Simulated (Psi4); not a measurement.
**Frequency calculation of P2 (part 1 of 3)**

- system: P2 (diphosphorus)
- method: MN15/cc-pVDZ, RKS (Psi4 1.11)

The geometry was optimised with MN15/cc-pVDZ.

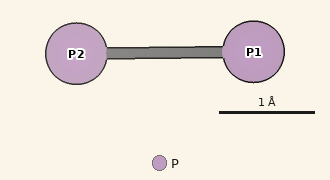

Figure 1. The structure (ball-and-stick view, seen at a tilt; atoms are numbered from 1 in the order of the input). Bond lengths as drawn: P–P 1.88 Å.

Input (calc.py)
```python
import psi4

psi4.set_memory(1600000000)
psi4.set_num_threads(1)
psi4.set_output_file('run.log', False)

geom = psi4.geometry("""
P      0.00000000     0.00000000     0.01252699
P      0.00000000     0.00000000     3.56548045
units bohr
symmetry c1
""")

psi4.set_options({
    'basis': 'cc-pVDZ',
    'puream': True,
    'scf_type': 'df',
    'dft_radial_points': 99,
    'dft_spherical_points': 590,
    'df_basis_scf': 'def2-universal-jkfit',
    'rotational_symmetry_number': 2,
})

result, w = psi4.frequency('mn15', return_wfn=True)
print(f'mn15 energy: {result:.10f} Eh')
print('wavenumbers / cm^-1:', w.frequencies().np.round(1))
for k in ('ZPVE', 'ENTHALPY', 'GIBBS FREE ENERGY'):
    print(f'{k}: {psi4.variable(k):.8f} Eh')
```

Hardware: 1 thread of Intel Xeon (Granite Rapids), 16 GiB of memory available, shared host.

Launched with:
```bash
python calc.py
```

Output
```
Psi4 1.11 release

gradient() will perform analytic gradient computation.

   => Loading Basis Set <=

    Name: CC-PVDZ
    Role: ORBITAL
    Keyword: BASIS

         ---------------------------------------------------------
                                   SCF
                              RKS Reference
                        1 Threads,   1525 MiB Core
         ---------------------------------------------------------

  ==> Geometry <==

    Molecular point group: c1
    Full point group: D_inf_h

    Geometry (in Bohr), charge = 0, multiplicity = 1:

       Center              X                  Y                   Z               Mass
    ------------   -----------------  -----------------  -----------------  -----------------
         P           -0.000635269534     0.000000000000    -1.776476730000    30.973761998420
         P            0.000635269534     0.000000000000     1.776476730000    30.973761998420

  Running in c1 symmetry.

  Rotational constants: A = ************  B =      0.30793  C =      0.30793 [cm^-1]
  Rotational constants: A = ************  B =   9231.49162  C =   9231.49162 [MHz]
  Nuclear repulsion =   63.327591578890946

  Charge       = 0
  Multiplicity = 1
  Electrons    = 30
  Nalpha       = 15
  Nbeta        = 15

  ==> Algorithm <==

  SCF Algorithm Type is DF.
  DIIS enabled.
  MOM disabled.
  Fractional occupation disabled.
  Guess Type is SAD.
  Energy threshold   = 1.00e-08
  Density threshold  = 1.00e-08
  Integral threshold = 1.00e-12

  ==> Primary Basis <==

  Basis Set: CC-PVDZ
    Blend: CC-PVDZ
    Number of shells: 16
    Number of basis functions: 36
    Number of Cartesian functions: 38
    Spherical Harmonics?: true
    Max angular momentum: 2

  ==> DFT Potential <==

   => LibXC <=

    Version 7.1.2

   => Composite Functional: MN15 <=

   MN15 Hybrid Meta-GGA Exchange-Correlation Functional

    Deriv               =              1
    GGA                 =           TRUE
    Meta                =           TRUE

    Exchange Hybrid     =           TRUE
    MP2 Hybrid          =          FALSE

   => Exchange Functionals <=

    1.0000   XC_HYB_MGGA_X_MN15

   => Exact (HF) Exchange <=

    0.4400               HF

   => Correlation Functionals <=

    1.0000   XC_MGGA_C_MN15

   => LibXC Density Thresholds  <==

    XC_MGGA_C_MN15:  1.00E-15
    XC_HYB_MGGA_X_MN15:  1.00E-15

   => Molecular Quadrature <=

    Radial Scheme          =       TREUTLER
    Pruning Scheme         =           NONE
    Nuclear Scheme         =       TREUTLER

    Blocking Scheme        =         OCTREE
    BS radius alpha        =              1
    Pruning alpha          =              1
    Radial Points          =             99
    Spherical Points       =            590
    Total Points           =         105512
    Total Blocks           =            866
    Max Points             =            256
    Max Functions          =             36
    Weights Tolerance      =       1.00E-15

   => Loading Basis Set <=

    Name: DEF2-UNIVERSAL-JKFIT
    Role: JKFIT
    Keyword: DF_BASIS_SCF

  ==> Integral Setup <==

  DFHelper Memory: AOs need 0.003 GiB; user supplied 0.849 GiB.
  SCF_SUBTYPE=INCORE selected. In-core MEM_DF algorithm will be used.
  Using in-core AOs.

  ==> MemDFJK: Density-Fitted J/K Matrices <==

    J tasked:                   Yes
    K tasked:                   Yes
    wK tasked:                   No
    Memory [MiB]:               869
    Algorithm:                 Core
    Schwarz Cutoff:           1E-12
    Mask sparsity (%):       0.0000
    Fitting Condition:        1E-10

   => Auxiliary Basis Set <=

  Basis Set: DEF2-UNIVERSAL-JKFIT
    Blend: DEF2-UNIVERSAL-JKFIT
    Number of shells: 76
    Number of basis functions: 256
    Number of Cartesian functions: 310
    Spherical Harmonics?: true
    Max angular momentum: 4

  Cached 100.0% of DFT collocation blocks in 0.269 [GiB].

  Minimum eigenvalue in the overlap matrix is 1.1136749440E-02.
  Reciprocal condition number of the overlap matrix is 3.6767939684E-03.
    Using symmetric orthogonalization.

  ==> Pre-Iterations <==

  SCF Guess: Superposition of Atomic Densities via on-the-fly atomic UHF (no occupation information).

   -------------------------
    Irrep   Nso     Nmo
   -------------------------
     A         36      36
   -------------------------
    Total      36      36
   -------------------------

  ==> Iterations <==

                           Total Energy        Delta E     RMS |[F,P]|

   @DF-RKS iter SAD:  -682.06368786058999   -6.82064e+02   0.00000e+00
   @DF-RKS iter   1:  -682.39625214962666   -3.32564e-01   5.53769e-03 ADIIS/DIIS
   @DF-RKS iter   2:  -682.41463658558382   -1.83844e-02   3.29695e-03 ADIIS/DIIS
   @DF-RKS iter   3:  -682.42506138355191   -1.04248e-02   2.45697e-04 ADIIS/DIIS
   @DF-RKS iter   4:  -682.42512125561643   -5.98721e-05   1.92656e-05 DIIS
   @DF-RKS iter   5:  -682.42512183593340   -5.80317e-07   1.46515e-06 DIIS
   @DF-RKS iter   6:  -682.42512183925817   -3.32477e-09   1.76958e-07 DIIS
   @DF-RKS iter   7:  -682.42512183930069   -4.25189e-11   1.13749e-08 DIIS
   @DF-RKS iter   8:  -682.42512183930057    1.13687e-13   7.21501e-10 DIIS
  Energy and wave function converged.

  ==> Post-Iterations <==

   Electrons on quadrature grid:
      Ntotal   =   29.9999997310 ; deviation = -2.690e-07

    Orbital Energies [Eh]
    ---------------------

    Doubly Occupied:

       1A    -76.144199     2A    -76.144193     3A     -6.390034
       4A     -6.389870     5A     -4.753927     6A     -4.753927
       7A     -4.753715     8A     -4.753715     9A     -4.748482
      10A     -4.746345    11A     -0.716739    12A     -0.483977
      13A     -0.325808    14A     -0.313129    15A     -0.313129

    Virtual:

      16A     -0.063207    17A     -0.063207    18A      0.121432
      19A      0.261075    20A      0.347268    21A      0.347268
      22A      0.386115    23A      0.424453    24A      0.432044
      25A      0.432048    26A      0.462361    27A      0.462361
      28A      0.487434    29A      0.487434    30A      0.572910
      31A      0.572914    32A      0.638562    33A      0.775310
      34A      0.813251    35A      0.813251    36A      1.175492

    Final Occupation by Irrep:
              A
    DOCC [    15 ]
    NA   [    15 ]
    NB   [    15 ]

  @DF-RKS Final Energy:  -682.42512183930057

   => Energetics <=

    Nuclear Repulsion Energy =             63.3275915788909458
    One-Electron Energy =               -1069.9278223805758898
    Two-Electron Energy =                 350.4536851186397257
    DFT Exchange-Correlation Energy =     -26.2785761562553652
    Empirical Dispersion Energy =           0.0000000000000000
    VV10 Nonlocal Energy =                  0.0000000000000000
    Total Energy =                       -682.4251218393004592

Computation Completed

Properties will be evaluated at   0.000000,   0.000000,   0.000000 [a0]

Properties computed using the SCF density matrix

 Multipole Moments:

 ------------------------------------------------------------------------------------
     Multipole            Electronic (a.u.)      Nuclear  (a.u.)        Total (a.u.)
 ------------------------------------------------------------------------------------

 L = 1.  Multiply by 2.5417464519 to convert [e a0] to [Debye]
 Dipole X            :          0.0000000            0.0000000            0.0000000
 Dipole Y            :         -0.0000000            0.0000000           -0.0000000
 Dipole Z            :          0.0000001            0.0000000            0.0000001
 Magnitude           :                                                    0.0000001

 ------------------------------------------------------------------------------------

	total time  =          2 seconds =       0.03 minutes

         ------------------------------------------------------------
                                   SCF GRAD
         ------------------------------------------------------------

  ==> Geometry <==

    Molecular point group: c1
    Full point group: D_inf_h

    Geometry (in Bohr), charge = 0, multiplicity = 1:

       Center              X                  Y                   Z               Mass
    ------------   -----------------  -----------------  -----------------  -----------------
         P           -0.000635269534     0.000000000000    -1.776476730000    30.973761998420
         P            0.000635269534     0.000000000000     1.776476730000    30.973761998420

  Nuclear repulsion =   63.327591578890946

  ==> Basis Set <==

  Basis Set: CC-PVDZ
    Blend: CC-PVDZ
    Number of shells: 16
    Number of basis functions: 36
    Number of Cartesian functions: 38
    Spherical Harmonics?: true
    Max angular momentum: 2

  ==> DFJKGrad: Density-Fitted SCF Gradients <==

    Gradient:                    1
    J tasked:                  Yes
    K tasked:                  Yes
    wK tasked:                  No
    Integrals threads:           1
    Memory [MiB]:             1144
    Schwarz Cutoff:          1E-12
    Fitting Condition:       1E-10

   => Auxiliary Basis Set <=

  Basis Set: DEF2-UNIVERSAL-JKFIT
    Blend: DEF2-UNIVERSAL-JKFIT
    Number of shells: 76
    Number of basis functions: 256
    Number of Cartesian functions: 310
    Spherical Harmonics?: true
    Max angular momentum: 4

   => Molecular Quadrature <=

    Radial Scheme          =       TREUTLER
    Pruning Scheme         =           NONE
    Nuclear Scheme         =       TREUTLER

    Blocking Scheme        =         OCTREE
    BS radius alpha        =              1
    Pruning alpha          =              1
    Radial Points          =             99
    Spherical Points       =            590
    Total Points           =         105512
    Total Blocks           =            866
    Max Points             =            256
    Max Functions          =             36
    Weights Tolerance      =       1.00E-15

  -Total Gradient:
     Atom            X                  Y                   Z
    ------   -----------------  -----------------  -----------------
       1       -0.000000000683     0.000000000000    -0.000001908851
       2        0.000000000683     0.000000000000     0.000001908855

	total time  =          0 seconds =       0.00 minutes

    Psi4 run time: 0:00:02.39

    -----------------------------------------------------------------------
                               Psi4 1.11 release

    h
    h
    h

    -----------------------------------------------------------------------

    Memory:     1.5 GiB
    Threads:    1
                ecpint, einsums, f̶o̶r̶t̶e̶, gauxc, gcp, g̶d̶m̶a̶, geometric, g̶p̶u̶_̶d̶f̶c̶c̶,
                i̶n̶t̶e̶g̶r̶a̶t̶o̶r̶x̶x̶, i̶p̶i̶, libefp, m̶d̶i̶, m̶p̶2̶d̶, m̶r̶c̶c̶, ooo,
                o̶p̶e̶n̶f̶e̶r̶m̶i̶o̶n̶p̶s̶i̶4̶, pcmsolver, p̶s̶i̶4̶f̶o̶c̶k̶c̶i̶, p̶s̶i̶x̶a̶s̶,
                p̶y̶e̶i̶n̶s̶u̶m̶s̶, r̶e̶s̶p̶, s̶i̶m̶i̶n̶t̶, s̶n̶s̶m̶p̶2̶,
                v̶2̶r̶d̶m̶_̶c̶a̶s̶s̶c̶f̶

gradient() will perform analytic gradient computation.

  ==> Geometry <==

    Molecular point group: c1
    Full point group: D_inf_h

    Geometry (in Bohr), charge = 0, multiplicity = 1:

       Center              X                  Y                   Z               Mass
    ------------   -----------------  -----------------  -----------------  -----------------
         P            0.000635269534     0.000000000000    -1.776476730000    30.973761998420
         P           -0.000635269534     0.000000000000     1.776476730000    30.973761998420

  Running in c1 symmetry.

  Rotational constants: A = ************  B =      0.30793  C =      0.30793 [cm^-1]
  Rotational constants: A = ************  B =   9231.49162  C =   9231.49162 [MHz]
  Nuclear repulsion =   63.327591578890946

  Charge       = 0
  Multiplicity = 1
  Electrons    = 30
  Nalpha       = 15
  Nbeta        = 15

  ==> Iterations <==

                           Total Energy        Delta E     RMS |[F,P]|

   @DF-RKS iter SAD:  -682.06368786058999   -6.82064e+02   0.00000e+00
   @DF-RKS iter   1:  -682.39625214962666   -3.32564e-01   5.53769e-03 ADIIS/DIIS
   @DF-RKS iter   2:  -682.41463658558405   -1.83844e-02   3.29695e-03 ADIIS/DIIS
   @DF-RKS iter   3:  -682.42506138355179   -1.04248e-02   2.45697e-04 ADIIS/DIIS
   @DF-RKS iter   4:  -682.42512125561689   -5.98721e-05   1.92656e-05 DIIS
   @DF-RKS iter   5:  -682.42512183593431   -5.80317e-07   1.46515e-06 DIIS
   @DF-RKS iter   6:  -682.42512183925862   -3.32432e-09   1.76958e-07 DIIS
   @DF-RKS iter   7:  -682.42512183930035   -4.17231e-11   1.13749e-08 DIIS
   @DF-RKS iter   8:  -682.42512183930114   -7.95808e-13   7.21508e-10 DIIS
  Energy and wave function converged.

  ==> Post-Iterations <==

   Electrons on quadrature grid:
      Ntotal   =   29.9999997310 ; deviation = -2.690e-07

    Final Occupation by Irrep:
              A
    DOCC [    15 ]
    NA   [    15 ]
    NB   [    15 ]

  @DF-RKS Final Energy:  -682.42512183930114

   => Energetics <=

    Nuclear Repulsion Energy =             63.3275915788909458
    One-Electron Energy =               -1069.9278223805772541
    Two-Electron Energy =                 350.4536851186404647
    DFT Exchange-Correlation Energy =     -26.2785761562553759
    Empirical Dispersion Energy =           0.0000000000000000
    VV10 Nonlocal Energy =                  0.0000000000000000
    Total Energy =                       -682.4251218393011413

Computation Completed

Properties will be evaluated at   0.000000,   0.000000,   0.000000 [a0]

Properties computed using the SCF density matrix

 Multipole Moments:

 ------------------------------------------------------------------------------------
     Multipole            Electronic (a.u.)      Nuclear  (a.u.)        Total (a.u.)
 ------------------------------------------------------------------------------------

 L = 1.  Multiply by 2.5417464519 to convert [e a0] to [Debye]
 Dipole X            :         -0.0000000           -0.0000000           -0.0000000
 Dipole Y            :          0.0000000            0.0000000            0.0000000
 Dipole Z            :          0.0000001            0.0000000            0.0000001
 Magnitude           :                                                    0.0000001

 ------------------------------------------------------------------------------------

	total time  =          2 seconds =       0.03 minutes

         ------------------------------------------------------------
                                   SCF GRAD
         ------------------------------------------------------------

  ==> Geometry <==

    Molecular point group: c1
    Full point group: D_inf_h

    Geometry (in Bohr), charge = 0, multiplicity = 1:
```

Run time: the Psi4 run behind this (2 atoms in its input) took 20 s of wall time on one thread of Intel Xeon 6975P-C (Granite Rapids). The machine was shared, so the time is rough.
